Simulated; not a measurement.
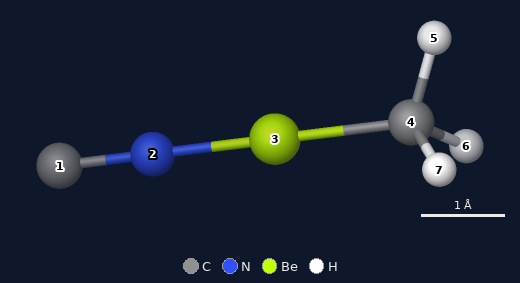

Fig. 1: The input geometry (ball-and-stick view, seen at a tilt; atoms are numbered from 1 in the order of the input). Sticks mark near contacts. Bond lengths as drawn: Be–C 1.71 Å, Be–N 1.53 Å, C–H 1.09 Å and C–N 1.17 Å.

**Geometry relaxation, with input and output: C2H3BeN**

System: C2H3BeN, SMILES [C-]#[N+][Be][CH3].
Method: RKS PBE-D4/def2-SVP.

The geometry comes from this level: GFN2-xTB. Figures and captions count atoms from 1; the log counts them from 0 in places.

## Input file
```yaml
crystal:
  periodic: [false, false, false]
  atoms:
    - { symbol: C, position_ang: [2.165, 0.12762, -0.01884] }
    - { symbol: "N", position_ang: [0.99575, 0.05904, -0.00954] }
    - { symbol: Be, position_ang: [-0.53636, -0.0311, 0.00468] }
    - { symbol: C, position_ang: [-2.24655, -0.13303, 0.02029] }
    - { symbol: H, position_ang: [-2.73875, 0.73316, 0.46366] }
    - { symbol: H, position_ang: [-2.63631, -0.98441, 0.57799] }
    - { symbol: H, position_ang: [-2.69493, -0.22547, -0.96942] }
basis:
  gaussian: { orbitals: def2-SVP }
hamiltonian:
  xc: pbe
  dispersion: d4
relax:
  f_tol: 0.03
  max_steps: 200
```

Launch command:
```bash
dft run input.yaml --threads 4 --pin off --max-ram 10240MiB --backend cpu --events-out ev --progress --plain --runs-dir out
```

## What the program printed
```
The last accepted step is kept in [file] (removed where the run ends without a failure and the disk answers)
Engine: dft, x86_64-unknown-linux-gnu
Functional definition: PBE
  parameter kappa = 0.804
  parameter beta = 0.06672455060314922
  exchange = pbe_x(kappa = kappa, mu = beta*pi^2/3)
  correlation = pbe_c(beta = beta)
796 factors; their error is unknown
mean field evaluation 1: about -3993.4774 eV, gradient 7.1e1 eV
mean field evaluation 2: about -3975.7844 eV, gradient 1.0e2 eV
mean field evaluation 4: about -4005.1879 eV, gradient 1.0e1 eV
mean field evaluation 8: about -4005.3961 eV, gradient 1.6e-1 eV
mean field -4005.39620462 eV, -147.1955955646 hartree, gradient 3.1e-5 eV, S^2 0.000000; 0 other end points of the search recorded, 0 dependent functions left out
the calculation of the forces begins
reference -4005.39624356 eV, -147.1955969958 hartree; 13, 13 occupied and 53, 53 virtual orbitals, 796 factors
relax step   1: F+E_penalty+E_count = -4005.48469654 eV  Δ(F+E_penalty+E_count) = +0.000e0 eV  max|allowed force component| = 2.547e0 eV/Å  Δτ_max = 0.0000 Å  (24 SCF iters, accepted)
these checks for a lower state are left out or cut short: starts, cluster_reference, orbital_swaps, neighbouring_geometries, increment
796 factors; their error is unknown
mean field evaluation 16: about -4005.4982 eV, gradient 2.6e0 eV
mean field -4005.47987266 eV, -147.1986703084 hartree, gradient 1.7e-5 eV, S^2 0.000000; 0 other end points of the search recorded, 0 dependent functions left out
the calculation of the forces begins
reference -4005.47991140 eV, -147.1986717321 hartree; 13, 13 occupied and 53, 53 virtual orbitals, 796 factors
relax step   2: F+E_penalty+E_count = -4005.56895898 eV  Δ(F+E_penalty+E_count) = -8.426e-2 eV  max|allowed force component| = 3.303e-1 eV/Å  Δτ_max = 0.0355 Å  (28 SCF iters, accepted)
these checks for a lower state are left out or cut short: starts, cluster_reference, orbital_swaps, neighbouring_geometries, increment
796 factors; their error is unknown
mean field -4005.48291304 eV, -147.1987820405 hartree, gradient 1.8e-5 eV, S^2 0.000000; 0 other end points of the search recorded, 0 dependent functions left out
the calculation of the forces begins
reference -4005.48295174 eV, -147.1987834625 hartree; 13, 13 occupied and 53, 53 virtual orbitals, 796 factors
relax step   3: F+E_penalty+E_count = -4005.57225518 eV  Δ(F+E_penalty+E_count) = -3.296e-3 eV  max|allowed force component| = 2.390e-2 eV/Å  Δτ_max = 0.0107 Å  (29 SCF iters, accepted)
796 factors; their error is unknown
mean field evaluation 32: about -3993.8569 eV, gradient 7.0e1 eV
```

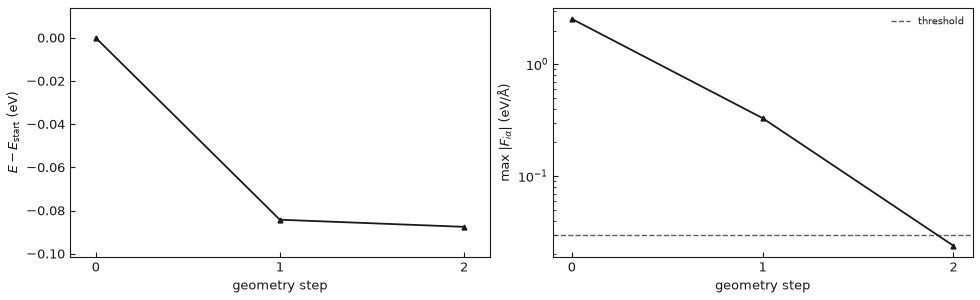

Fig. 2: Progress of the relaxation, step by step (the first geometry is step 0 here and step 1 in the log).

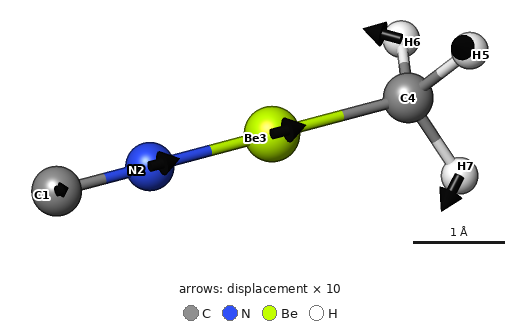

Fig. 3: The starting structure with the displacements as black arrows, magnified 10 times (ball-and-stick view, seen at a tilt). The two geometries are laid on each other by the best rigid fit. After 2 geometry steps the energy has fallen by 0.088 eV. Largest force component: 2.5 eV/Å at the start, 0.024 eV/Å at the end. The largest moves after the best rigid fit, 0.046 Å, are those of H5, H6 and H7. Largest moves by element: H 0.046 Å, Be 0.044 Å, N 0.038 Å, C 0.015 Å. Distances before and after: Be3–C4 1.713 → 1.664 Å, C1–N2 1.171 → 1.194 Å, C4–H5 1.090 → 1.112 Å, N2–Be3 1.535 → 1.540 Å. Among the angles that change: H5–C4–H6 104.5° → 106.7°. (Atoms are counted from 1 in the order of the input.)

```
mean field -4005.48291304 eV, -147.1987820405 hartree, gradient 1.8e-5 eV, S^2 0.000000; 1 other end points of the search recorded, 0 dependent functions left out
the calculation of the forces begins
reference -4005.48295174 eV, -147.1987834625 hartree; 13, 13 occupied and 53, 53 virtual orbitals, 796 factors
Total energy: -4005.57229388 eV, -147.2020667256 hartree
Atom 0 at     2.149853     0.126927    -0.018675 Å, force    -0.001102     0.000033    -0.000636 eV/Å
Atom 1 at     0.957491     0.056707    -0.009103 Å, force     0.016916     0.000930     0.001027 eV/Å
Atom 2 at    -0.580139    -0.034127     0.004955 Å, force    -0.017026    -0.001245    -0.000304 eV/Å
Atom 3 at    -2.240890    -0.132391     0.020092 Å, force     0.023903     0.002483    -0.000750 eV/Å
Atom 4 at    -2.709935     0.765773     0.478493 Å, force    -0.007569     0.001102     0.000991 eV/Å
Atom 5 at    -2.603838    -1.011199     0.596921 Å, force    -0.007540    -0.002551     0.001435 eV/Å
Atom 6 at    -2.664692    -0.225880    -1.003862 Å, force    -0.007583    -0.000751    -0.001763 eV/Å
Dipole moment:    -0.622488    -0.036674     0.005379 e Å
```

## Trajectory as extended XYZ (Å, eV, eV/Å), 3 frames, from step=1 to step=3
```
7
Properties=species:S:1:pos:R:3:forces:R:3 step=1 energy=-4005.48470
C     2.1650    0.1276   -0.0188    2.5465   0.1494  -0.0211
N     0.9958    0.0590   -0.0095   -2.3822  -0.1388   0.0204
Be   -0.5364   -0.0311    0.0047   -1.0241  -0.0636   0.0087
C    -2.2466   -0.1330    0.0203    1.2052   0.0897  -0.0216
H    -2.7388    0.7332    0.4637   -0.1518   0.6977   0.3481
H    -2.6363   -0.9844    0.5780   -0.0769  -0.6750   0.4489
H    -2.6949   -0.2255   -0.9694   -0.1167  -0.0594  -0.7834
7
Properties=species:S:1:pos:R:3:forces:R:3 step=2 energy=-4005.56896
C     2.1579    0.1273   -0.0188    0.0372   0.0023  -0.0010
N     0.9659    0.0572   -0.0092    0.0179   0.0013   0.0011
Be   -0.5701   -0.0334    0.0049   -0.2976  -0.0187   0.0023
C    -2.2441   -0.1327    0.0202    0.3303   0.0255  -0.0062
H    -2.7174    0.7589    0.4754   -0.0369   0.1477   0.0741
H    -2.6121   -1.0057    0.5930   -0.0212  -0.1449   0.0961
H    -2.6723   -0.2259   -0.9966   -0.0296  -0.0132  -0.1664
7
Properties=species:S:1:pos:R:3:forces:R:3 step=3 energy=-4005.57226
C     2.1499    0.1269   -0.0187   -0.0011   0.0000  -0.0006
N     0.9575    0.0567   -0.0091    0.0169   0.0009   0.0010
Be   -0.5801   -0.0341    0.0050   -0.0170  -0.0012  -0.0003
C    -2.2409   -0.1324    0.0201    0.0239   0.0025  -0.0008
H    -2.7099    0.7658    0.4785   -0.0076   0.0011   0.0010
H    -2.6038   -1.0112    0.5969   -0.0075  -0.0026   0.0014
H    -2.6647   -0.2259   -1.0039   -0.0076  -0.0008  -0.0018
```

## Results in brief

```csv
quantity,value
outcome,converged
total energy,−4005.5723 eV
mean-field energy,−4005.4830 eV
SCF solution under orbital rotations,stable
largest force (length of the vector) at the end,0.024 eV/Å
hardware,"4 threads of Intel Xeon (Sapphire Rapids), 64 GiB of memory available, shared host"
wall time,1.7 s (CPU time 4.9 s)
peak memory,0.14 GiB
```
